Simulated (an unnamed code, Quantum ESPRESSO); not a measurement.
# STM maps of honeycomb InSb, 1 layer, part 2 of 4

Aim: filled- and empty-state images of honeycomb InSb, 1 layer in the Tersoff-Hamann picture.

Quantum ESPRESSO 7.5; plane-wave DFT, PBE, GBRV ultrasoft pseudopotentials; geometry and cross-check by the unnamed code with PAW datasets.

So far: The structure; Relaxation with the unnamed code.

### Step 3. SCF with pw.x

The faces differ, yet the run goes without a dipole correction: the window maps sit close to the surface, but its vacuum levels are no clean work functions.

Level of this step: plane-wave DFT, PBE, GBRV ultrasoft pseudopotentials (Quantum ESPRESSO 7.5).

Contents of scf.in:

```
&control
  prefix = 'scf'
  outdir = './out'
  pseudo_dir = './pseudo'
  calculation = 'scf'
  tprnfor = .true.
/
&system
  ibrav = 0
  nat = 2
  ntyp = 2
  ecutwfc = 40
  ecutrho = 200
  occupations = 'smearing'
  smearing = 'gaussian'
  degauss = 0.01
/
&electrons
  conv_thr = 1e-07
  mixing_beta = 0.4
  electron_maxstep = 120
  mixing_mode = 'local-TF'
/
ATOMIC_SPECIES
  Sb  121.7600  sb_pbe_v1.4.uspp.F.UPF
  In  114.8180  in_pbe_v1.4.uspp.F.UPF
CELL_PARAMETERS angstrom
  4.65000000000136 0.00000000000000 0.00000000000000
  -2.32500000000068 4.02701812759882 0.00000000000000
  0.00000000000000 0.00000000000000 16.75000000000000
ATOMIC_POSITIONS crystal
  Sb  0.666666666667 0.333333333333 0.476675062539
  In  0.333333333333 0.666666666667 0.523324937461
K_POINTS automatic
  6 6 1 0 0 0
```

Launch:

```sh
OMP_NUM_THREADS=1 mpirun -n 2 pw.x -nk 2 -in scf.in > scf.out
```

The log of the run:

```text
Program PWSCF v.7.5 starts
[citation notice left out]

     Parallel version (MPI & OpenMP), running on       2 processor cores
     Number of MPI processes:                 2
     Threads/MPI process:                     1

     MPI processes distributed on     1 nodes
[...]
Current dimensions of program PWSCF are:
     Max number of different atomic species (ntypx) = 10
     Max number of k-points (npk) =  40000
     Max angular momentum in pseudopotentials (lmaxx) =  4
     Message from routine setup:
     using ibrav=0 with symmetry is DISCOURAGED, use correct ibrav instead

     K-points division:     npool     =       2
     Subspace diagonalization in iterative solution of the eigenvalue problem:
     a serial algorithm will be used

     G-vector sticks info
     --------------------
     sticks:   dense  smooth     PW     G-vecs:    dense   smooth      PW
     Sum        1069     847    253               101147    72277   11349

     Using Slab Decomposition

     bravais-lattice index     =            0
     lattice parameter (alat)  =       8.7872  a.u.
     unit-cell volume          =    2116.6446 (a.u.)^3
     number of atoms/cell      =            2
     number of atomic types    =            2
     number of electrons       =        28.00
     number of Kohn-Sham states=           18
     kinetic-energy cutoff     =      40.0000  Ry
     charge density cutoff     =     200.0000  Ry
     scf convergence threshold =      1.0E-07
     mixing beta               =       0.4000
     number of iterations used =            8  local-TF  mixing
     Exchange-correlation=  SLA  PW   PBX  PBC
                           (   1   4   3   4   0   0   0)

     celldm(1)=   8.787226  celldm(2)=   0.000000  celldm(3)=   0.000000
     celldm(4)=   0.000000  celldm(5)=   0.000000  celldm(6)=   0.000000

     crystal axes: (cart. coord. in units of alat)
               a(1) = (   1.000000   0.000000   0.000000 )
               a(2) = (  -0.500000   0.866025   0.000000 )
               a(3) = (   0.000000   0.000000   3.602151 )

     reciprocal axes: (cart. coord. in units 2 pi/alat)
               b(1) = (  1.000000  0.577350 -0.000000 )
               b(2) = (  0.000000  1.154701  0.000000 )
               b(3) = (  0.000000 -0.000000  0.277612 )

     PseudoPot. # 1 for Sb read from file:
     ./pseudo/sb_pbe_v1.4.uspp.F.UPF
     Pseudo is Ultrasoft + core correction, Zval = 15.0
     Generated by new atomic code, or converted to UPF format
     Using radial grid of  891 points,  6 beta functions with:
                l(1) =   0
                l(2) =   0
                l(3) =   1
                l(4) =   1
                l(5) =   2
                l(6) =   2
     Q(r) pseudized with  8 coefficients,  rinner =    1.350   1.350   1.350
                                                       1.350   1.350

     PseudoPot. # 2 for In read from file:
     ./pseudo/in_pbe_v1.4.uspp.F.UPF
     Pseudo is Ultrasoft + core correction, Zval = 13.0
     Generated by new atomic code, or converted to UPF format
     Using radial grid of  889 points,  6 beta functions with:
                l(1) =   0
                l(2) =   0
                l(3) =   1
                l(4) =   1
                l(5) =   2
                l(6) =   2
     Q(r) pseudized with  6 coefficients,  rinner =    1.400   1.400   1.400
                                                       1.400   1.400

     atomic species   valence    mass     pseudopotential
     Sb               15.00   121.76000     Sb( 1.00)
     In               13.00   114.81800     In( 1.00)

      6 Sym. Ops. (no inversion) found

   Cartesian axes

     site n.     atom                  positions (alat units)
         1        Sb     tau(   1) = (   0.5000000   0.2886751   1.7170553  )
         2        In     tau(   2) = (  -0.0000000   0.5773503   1.8850952  )

     number of k points=     7  Gaussian smearing, width (Ry)=  0.0100
                       cart. coord. in units 2pi/alat
        k(    1) = (   0.0000000   0.0000000   0.0000000), wk =   0.0555556
        k(    2) = (   0.0000000   0.1924501   0.0000000), wk =   0.3333333
        k(    3) = (   0.0000000   0.3849002   0.0000000), wk =   0.3333333
        k(    4) = (   0.0000000  -0.5773503   0.0000000), wk =   0.1666667
        k(    5) = (   0.1666667   0.2886751   0.0000000), wk =   0.3333333
        k(    6) = (   0.1666667   0.4811252   0.0000000), wk =   0.6666667
        k(    7) = (   0.3333333   0.5773503   0.0000000), wk =   0.1111111

     Dense  grid:   101147 G-vectors     FFT dimensions: (  40,  40, 144)

     Smooth grid:    72277 G-vectors     FFT dimensions: (  36,  36, 128)

     Initial potential from superposition of free atoms

     starting charge      25.5000, renormalised to      28.0000

     negative rho (up, down):  7.110E-04 0.000E+00
     Starting wfcs are   18 randomized atomic wfcs

     Self-consistent Calculation

     iteration #  1     ecut=    40.00 Ry     beta= 0.40
     Davidson diagonalization with overlap
     ethr =  1.00E-02,  avg # of iterations =  9.0

     negative rho (up, down):  3.912E-02 0.000E+00

     total energy              =    -319.02978230 Ry
     estimated scf accuracy    <       5.38763165 Ry

     iteration #  2     ecut=    40.00 Ry     beta= 0.40
[...]
negative rho (up, down):  8.884E-02 0.000E+00

[...]
total energy              =    -318.10225115 Ry
     estimated scf accuracy    <       2.39165853 Ry

     iteration #  3     ecut=    40.00 Ry     beta= 0.40
[...]
negative rho (up, down):  9.230E-02 0.000E+00

[...]
total energy              =    -318.39644308 Ry
     estimated scf accuracy    <       0.16170694 Ry

     iteration #  4     ecut=    40.00 Ry     beta= 0.40
[...]
negative rho (up, down):  8.933E-02 0.000E+00

[...]
total energy              =    -318.39375011 Ry
     estimated scf accuracy    <       0.05047954 Ry

     iteration #  5     ecut=    40.00 Ry     beta= 0.40
[...]
negative rho (up, down):  8.213E-02 0.000E+00

[...]
total energy              =    -318.39582239 Ry
     estimated scf accuracy    <       0.01208045 Ry

     iteration #  6     ecut=    40.00 Ry     beta= 0.40
[...]
negative rho (up, down):  6.693E-02 0.000E+00

[...]
total energy              =    -318.39374652 Ry
     estimated scf accuracy    <       0.00768324 Ry

     iteration #  7     ecut=    40.00 Ry     beta= 0.40
[...]
negative rho (up, down):  5.399E-02 0.000E+00

[...]
total energy              =    -318.39254195 Ry
     estimated scf accuracy    <       0.00395283 Ry

     iteration #  8     ecut=    40.00 Ry     beta= 0.40
[...]
negative rho (up, down):  4.233E-02 0.000E+00

[...]
total energy              =    -318.39159915 Ry
     estimated scf accuracy    <       0.00244259 Ry

     iteration #  9     ecut=    40.00 Ry     beta= 0.40
[...]
negative rho (up, down):  3.062E-02 0.000E+00

[...]
total energy              =    -318.39081070 Ry
     estimated scf accuracy    <       0.00154799 Ry

     iteration # 10     ecut=    40.00 Ry     beta= 0.40
[...]
negative rho (up, down):  1.047E-02 0.000E+00

[...]
total energy              =    -318.38978103 Ry
     estimated scf accuracy    <       0.00080853 Ry

     iteration # 11     ecut=    40.00 Ry     beta= 0.40
[...]
negative rho (up, down):  2.838E-03 0.000E+00

[...]
total energy              =    -318.38957428 Ry
     estimated scf accuracy    <       0.00010698 Ry

     iteration # 12     ecut=    40.00 Ry     beta= 0.40
[...]
negative rho (up, down):  1.759E-03 0.000E+00

[...]
total energy              =    -318.38957544 Ry
     estimated scf accuracy    <       0.00001190 Ry

     iteration # 13     ecut=    40.00 Ry     beta= 0.40
[...]
negative rho (up, down):  1.324E-03 0.000E+00

[...]
total energy              =    -318.38957166 Ry
     estimated scf accuracy    <       0.00000528 Ry

     iteration # 14     ecut=    40.00 Ry     beta= 0.40
[...]
negative rho (up, down):  4.866E-04 0.000E+00

[...]
total energy              =    -318.38958189 Ry
     estimated scf accuracy    <       0.00000106 Ry

     iteration # 15     ecut=    40.00 Ry     beta= 0.40
[...]
negative rho (up, down):  2.165E-04 0.000E+00

[...]
total energy              =    -318.38958460 Ry
     estimated scf accuracy    <       0.00000014 Ry

     iteration # 16     ecut=    40.00 Ry     beta= 0.40
[...]
negative rho (up, down):  2.534E-04 0.000E+00

[...]
End of self-consistent calculation

          k = 0.0000 0.0000 0.0000 (  9045 PWs)   bands (ev):

   -30.2111 -30.2111 -30.1774 -30.1771 -30.1771 -16.4269 -16.3647 -16.3647
   -16.2920 -16.2920 -11.5102  -4.5408  -2.2072  -2.2072  -1.4669   0.6217
     2.3265   2.4398

          k = 0.0000 0.1925 0.0000 (  9021 PWs)   bands (ev):

   -30.2113 -30.2108 -30.1773 -30.1771 -30.1771 -16.4222 -16.3704 -16.3638
   -16.2944 -16.2860 -11.3091  -4.9814  -3.2905  -2.5795  -0.3092   0.7209
     1.8441   2.5341

          k = 0.0000 0.3849 0.0000 (  9017 PWs)   bands (ev):

   -30.2116 -30.2102 -30.1774 -30.1770 -30.1767 -16.4152 -16.3797 -16.3629
   -16.2996 -16.2733 -10.7911  -6.4054  -3.1359  -3.1188  -0.5269   0.4142
     2.4681   3.3749

          k = 0.0000-0.5774 0.0000 (  9044 PWs)   bands (ev):

   -30.2118 -30.2099 -30.1775 -30.1769 -30.1765 -16.4138 -16.3823 -16.3627
   -16.3022 -16.2668 -10.4177  -7.1790  -3.3615  -2.7513  -0.9377   0.1354
     3.0380   3.8159

          k = 0.1667 0.2887 0.0000 (  9017 PWs)   bands (ev):

   -30.2114 -30.2105 -30.1774 -30.1770 -30.1768 -16.4158 -16.3777 -16.3636
   -16.2977 -16.2774 -10.9432  -5.9681  -3.3649  -3.1829  -0.0469   1.1950
     1.7888   2.7896

          k = 0.1667 0.4811 0.0000 (  9049 PWs)   bands (ev):

   -30.2115 -30.2102 -30.1775 -30.1770 -30.1765 -16.4105 -16.3834 -16.3643
   -16.3010 -16.2687 -10.4346  -7.0184  -4.0199  -2.6439  -0.6758   1.2460
     2.8111   3.0775

[...]
the Fermi energy is    -1.8288 ev

!    total energy              =    -318.38958465 Ry
     estimated scf accuracy    <       0.00000006 Ry
     smearing contrib. (-TS)   =      -0.00000027 Ry
     internal energy E=F+TS    =    -318.38958438 Ry

     The total energy is F=E-TS. E is the sum of the following terms:
     one-electron contribution =    -727.99522165 Ry
     hartree contribution      =     371.46002633 Ry
     xc contribution           =     -81.73587430 Ry
     ewald contribution        =     119.88148524 Ry

     convergence has been achieved in  16 iterations

     negative rho (up, down):  2.534E-04 0.000E+00

     Forces acting on atoms (cartesian axes, Ry/au):

     atom    1 type  1   force =    -0.00000000    0.00000000   -0.00006266
     atom    2 type  2   force =     0.00000000    0.00000000    0.00006266

     Total force =     0.000089     Total SCF correction =     0.000473
     SCF correction compared to forces is large: reduce conv_thr to get better values

[...]
=------------------------------------------------------------------------------=
   JOB DONE.
=------------------------------------------------------------------------------=
```

Hardware: 2 MPI ranks of Intel Xeon Platinum 8488C (Sapphire Rapids), shared host.

Numbers from this step:

* free energy: -4331.9110 eV
* Fermi energy: -1.829 eV

### Step 4. Electrostatic potential

The electrostatic potential (plot_num = 11) is written and averaged over planes.

Contents of pot.in:

```
&inputpp
  prefix = 'scf'
  outdir = './out'
  filplot = 'pot.dat'
  plot_num = 11
/
```

Launch:

```sh
OMP_NUM_THREADS=1 mpirun -n 2 pp.x -in pot.in > pot.out
```

The log of the run:

```text
[banner, memory and clock lines left out]
Program POST-PROC v.7.5 starts

          URL

     ./out/scf.save/

     IMPORTANT: XC functional enforced from input :
     Exchange-correlation= PBE
                           (   1   4   3   4   0   0   0)
     Any further DFT definition will be discarded
     Please, verify this is what you really want

     negative rho (up, down):  2.534E-04 0.000E+00

     Calling punch_plot, plot_num =  11
     Writing data to file  pot.dat
     Message from routine chdens:
     namelist plot not found or invalid, exiting
```

This step gave:

```
slope of the potential above                                          : 0.05311 eV/Å
upper vacuum line continued to the top atoms, over the Fermi level    : 3.950 eV
slope of the potential below                                          : 0.05292 eV/Å
lower vacuum line continued to the bottom atoms, over the Fermi level : 4.796 eV
```

Electrostatic potential energy of an electron; zero at the Fermi level, which the smearing puts inside the gap. Potential energy, planar mean against z:

```
z (Å)  potential energy, planar mean (eV)
    0                                4.37
    1                                4.43
    2                                4.48
    3                                4.53
    4                                4.58
    5                                4.62
    6                                4.46
    7                                1.82
    8                               -10.5
    9                               -6.96
   10                                2.85
   11                                3.97
   12                                4.11
   13                                4.17
   14                                4.23
   15                                4.28
   16                                4.33
```

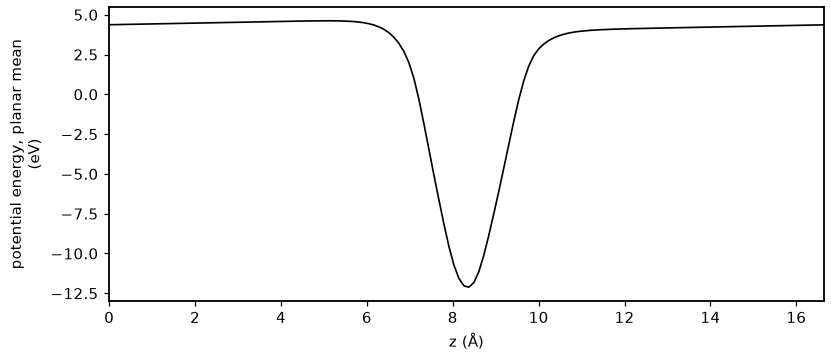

Potential energy, planar mean, plotted against z.

The vacuum slopes by 53 meV/Å, alike on both sides: the field of the images of an uncorrected polar slab, so these levels are no clean work functions.

### Step 5. Denser mesh at fixed density

An energy window needs more k-points and empty bands than the ground state, and tightly converged tails in the vacuum.

nscf.in is the input of step 3 with these lines changed:

```diff
@@ -1,7 +1,6 @@
 &control
-  prefix = 'scf'
+  prefix = 'nscf'
   outdir = './out'
   pseudo_dir = './pseudo'
-  calculation = 'scf'
-  tprnfor = .true.
+  calculation = 'nscf'
 /
@@ -16,5 +15,6 @@
   degauss = 0.01
+  nbnd = 21
 /
 &electrons
-  conv_thr = 1e-07
+  conv_thr = 1e-09
   mixing_beta = 0.4
@@ -22,2 +22,3 @@
   mixing_mode = 'local-TF'
+  diago_full_acc = .true.
 /
@@ -34,2 +35,2 @@
 K_POINTS automatic
-  6 6 1 0 0 0
+  18 18 1 0 0 0
```

Launch:

```sh
cp -r out/scf.save out/nscf.save
cp out/scf.xml out/nscf.xml
OMP_NUM_THREADS=1 mpirun -n 2 pw.x -nk 1 -in nscf.in > nscf.out
```

The log of the run:

```text
[banner, memory and clock lines left out]
Program PWSCF v.7.5 starts
[citation notice left out]

[...]
Message from routine setup:
[...]
bravais-lattice index     =            0
     lattice parameter (alat)  =       8.7872  a.u.
     unit-cell volume          =    2116.6446 (a.u.)^3
     number of atoms/cell      =            2
     number of atomic types    =            2
     number of electrons       =        28.00
     number of Kohn-Sham states=           21
     kinetic-energy cutoff     =      40.0000  Ry
     charge density cutoff     =     200.0000  Ry
     Exchange-correlation=  SLA  PW   PBX  PBC
                           (   1   4   3   4   0   0   0)

[...]
PseudoPot. # 1 for Sb read from file:
     ./pseudo/sb_pbe_v1.4.uspp.F.UPF
     Pseudo is Ultrasoft + core correction, Zval = 15.0
     Generated by new atomic code, or converted to UPF format
     Using radial grid of  891 points,  6 beta functions with:
                l(1) =   0
                l(2) =   0
                l(3) =   1
                l(4) =   1
                l(5) =   2
                l(6) =   2
     Q(r) pseudized with  8 coefficients,  rinner =    1.350   1.350   1.350
                                                       1.350   1.350

     PseudoPot. # 2 for In read from file:
     ./pseudo/in_pbe_v1.4.uspp.F.UPF
     Pseudo is Ultrasoft + core correction, Zval = 13.0
     Generated by new atomic code, or converted to UPF format
     Using radial grid of  889 points,  6 beta functions with:
                l(1) =   0
                l(2) =   0
                l(3) =   1
                l(4) =   1
                l(5) =   2
                l(6) =   2
     Q(r) pseudized with  6 coefficients,  rinner =    1.400   1.400   1.400
                                                       1.400   1.400

     atomic species   valence    mass     pseudopotential
     Sb               15.00   121.76000     Sb( 1.00)
     In               13.00   114.81800     In( 1.00)

      6 Sym. Ops. (no inversion) found

[...]
number of k points=    37  Gaussian smearing, width (Ry)=  0.0100
[...]
Dense  grid:   101147 G-vectors     FFT dimensions: (  40,  40, 144)

     Smooth grid:    72277 G-vectors     FFT dimensions: (  36,  36, 128)

     The potential is recalculated from file :
     ./out/nscf.save/charge-density

     negative rho (up, down):  2.534E-04 0.000E+00
     Starting wfcs are   18 randomized atomic wfcs +    3 random wfcs

     Band Structure Calculation
     Davidson diagonalization with overlap

     ethr =  3.57E-12,  avg # of iterations = 41.8

     End of band structure calculation

          k = 0.0000 0.0000 0.0000 (  9045 PWs)   bands (ev):

   -30.2113 -30.2113 -30.1774 -30.1772 -30.1772 -16.4263 -16.3641 -16.3641
   -16.2914 -16.2914 -11.5106  -4.5408  -2.2076  -2.2076  -1.4671   0.6216
     1.9145   1.9145   2.3293   2.4393   3.4515

          k = 0.0000 0.0642 0.0000 (  9055 PWs)   bands (ev):

   -30.2113 -30.2112 -30.1774 -30.1772 -30.1772 -16.4256 -16.3649 -16.3640
   -16.2918 -16.2908 -11.4877  -4.5707  -2.5555  -2.2579  -1.1074   0.6420
     1.8493   2.0070   2.3553   2.4685   3.4486

[...]
the Fermi energy is    -1.8260 ev
     (compare with:    -1.8288 eV, computed in scf)

[...]
```

Read from the output:

* Fermi energy: -1.826 eV

(Part 2 of 4 ends here.)

[Logs are printed without paths, hosts, clocks, repeated set-up lines and the standing remarks that a program may print on its own settings, such as how far it seeks lower states.]

[Hosts, paths, dates, database ids (printed as entryN), source tags and the programs' standing remarks are cut or masked in the printed files.]

[Maps of the electrostatic potential energy from the unnamed code leave out the sawtooth potential of an applied field or a dipole correction, so their vacuum need not be flat; planar profiles and work functions include it.]
